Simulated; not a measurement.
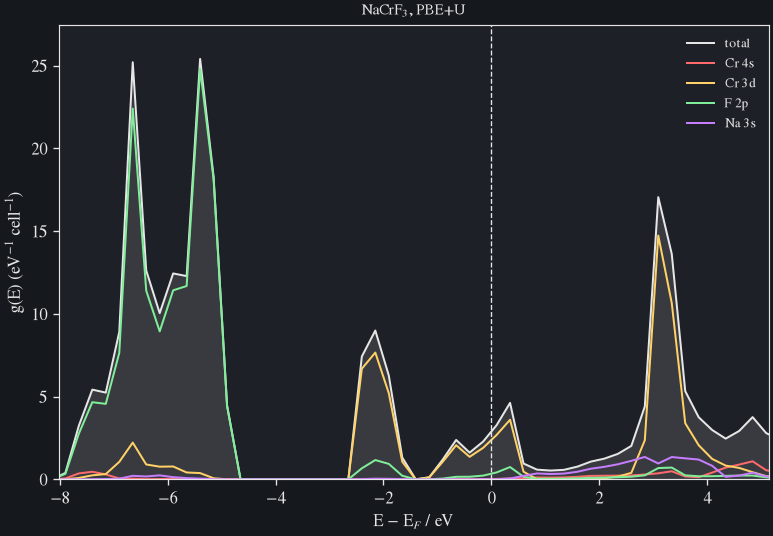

Density of states. Energies are counted from the Fermi level. The partial curves are projected on Löwdin-orthogonalised atomic shells.

Calculation on NaCrF$_{3}$, space group Pm-3m, 10 atoms in the cell.

Computed with an electronic-structure code: DFT with PBE, PAW plane waves, Ueff = 1.9 eV on Cr d, spin-polarised, 6×6×3 k mesh, 420 eV cutoff.

### What is the density of states at the Fermi level?

It is a metal. The density of states at the Fermi level isn't well fixed here: it changes fast, and within 0.3 eV it runs from 1.9 to 4.4 per eV and cell.

### What carries the states at the Fermi level?

By projected weight, the states within 0.3 eV of the Fermi level are Cr 3d (85 %).

### Where is the centre of the Cr 3d band?

Over the range shown, the centre of the Cr 3d weight lies 0.4 eV above the Fermi level, and about 45 % of the shell is filled.

This magnetic state lies 12 meV an atom above the lowest one found. The structure was built from a prototype or by substitution, so it need not be a known phase. The cell is at −6 GPa in this functional.

The run behind this (10 atoms in its input) took 52 s of wall time on 2 threads (processor not recorded). The program was a development build.
